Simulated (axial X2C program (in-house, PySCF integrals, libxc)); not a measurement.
Run report: AtSe⁻, relativistic diatomic calculation

AtSe⁻, single determinant with Ω = 2 (not the lowest found). Computed at this level: PBE0, two-component X2C with atomic mean-field Coulomb and Gaunt terms, At dyall-acv3z, Se dyall-acv3z (cores contracted) (axial X2C program (in-house, PySCF integrals, libxc)).

## The program's output
```
two-component X2C + atomic mean field  PBE0
basis functions 282  fitting functions 1560  grid points 5803
iter        total energy     max residual
   1     -25309.998273471     9.57e+01
   2     -25311.842328346     7.24e+01
   3     -25312.822738549     3.31e+01
   4     -25313.355158489     1.08e+01
   5     -25313.584772193     3.48e+00
   6     -25313.591073245     3.62e+00
   7     -25313.622029284     1.15e+00
   8     -25313.624030837     1.35e+00
   9     -25313.626962773     5.27e-01
  10     -25313.627357957     4.45e-01
  11     -25313.627757277     1.56e-01
  12     -25313.627830725     2.74e-01
  13     -25313.627891093     8.68e-02
  14     -25313.627909913     2.94e-02
  15     -25313.627918438     3.00e-02
  16     -25313.627924617     2.14e-02
  17     -25313.627927424     1.76e-02
  18     -25313.627928684     1.86e-02
  19     -25313.627929049     1.26e-02
  20     -25313.627929180     4.57e-03
  21     -25313.627929229     9.22e-04
  22     -25313.627929247     8.99e-04
  23     -25313.627929251     1.16e-03
  24     -25313.627929253     9.99e-04
  25     -25313.627929254     2.64e-04
  26     -25313.627929254     2.89e-04
  27     -25313.627929254     1.05e-04
  28     -25313.627929254     6.74e-05
  29     -25313.627929254     2.46e-05
  30     -25313.627929254     1.63e-05
converged
one-electron -35751.98507638  Coulomb 10399.76530380  exact exchange -125.44561985  xc functional -384.23351365  nuclear repulsion 572.13697701  atomic mean-field constant -23.86600019
```

## The points of the curve

| R (Å) | E (hartree) | dipole (D; origin at the first atom, positive when the second is positive) | highest filled (eV) | lowest empty (eV) |
| --- | --- | --- | --- | --- |
| 2.513 | −25313.610889 | −5.49 | 0.79 | 1.17 |
| 2.593 | −25313.620691 | −6.02 | 0.59 | 1.20 |
| 2.673 | −25313.627929 | −6.37 | 0.37 | 1.19 |
| 2.767 | −25313.633804 | −6.63 | 0.12 | 1.16 |
| 2.860 | −25313.637537 | −6.81 | −0.12 | 1.11 |

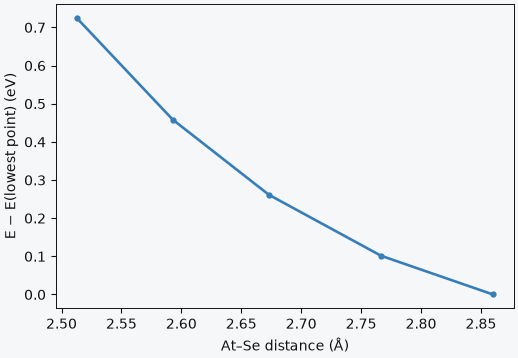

*Energy at 5 bond lengths, for one set of occupations held fixed; the line joins the points.*

The lowest point is at 2.86 Å, the end of the range, so no minimum is bracketed. The lowest point lies 1.00 eV below At⁻ + Se.

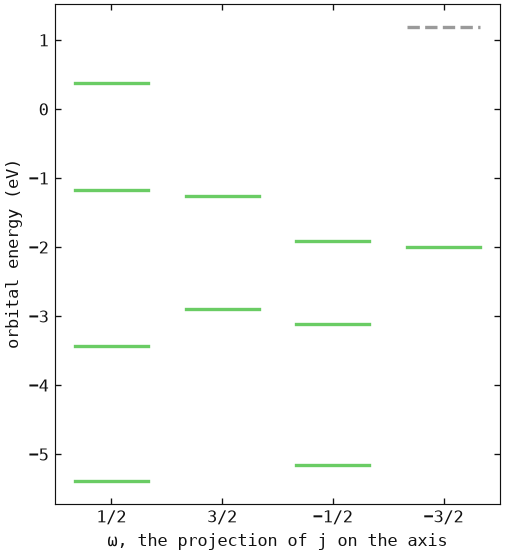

*Orbital energies near the frontier at 2.67 Å, filled (solid) and empty (dashed).*

The highest filled spinor (1/2; 42 % At p, 33 % Se p) lies at 0.37 eV, the lowest empty one (−3/2; 66 % Se p, 20 % At p) at 1.19 eV. A filled level above zero is held only by the finite basis .

## The input
```
{"zs": [85, 34], "q": -1, "bas": ["dyall-acv3z", "dyall-acv3z"], "levels": ["PBE0", "HF", "M06"], "cc": true, "r0": 2.63, "thr": -1.0, "nmax": 90, "npts": 10, "nst": 2, "ntry": 6}
```

The line is the task of a batch: nuclear charges, charge, bases, the levels to run, a first guess of the distance and further settings. This report covers PBE0 with spin-orbit coupling. The log is that of the reference distance 2.673 Å.

Launched within a batch (the task file carries these settings):
```bash
python <driver script> task.json out
```

## Results in brief

- outcome: converged; a filled level lies above zero
- hardware: 1 thread of Arm Neoverse V1, 24 GiB of memory available, shared host
- wall time: 38 s
- peak memory: 1.1 GiB

## Remarks

The highest filled level (PBE0, up to 0.79 eV) lies above zero. That is common for anions, where the functional's self-interaction leaves the outer electrons unbound; only the finite basis holds them, so such levels depend on it. Caveats: 5 of the 10 points asked for were kept.
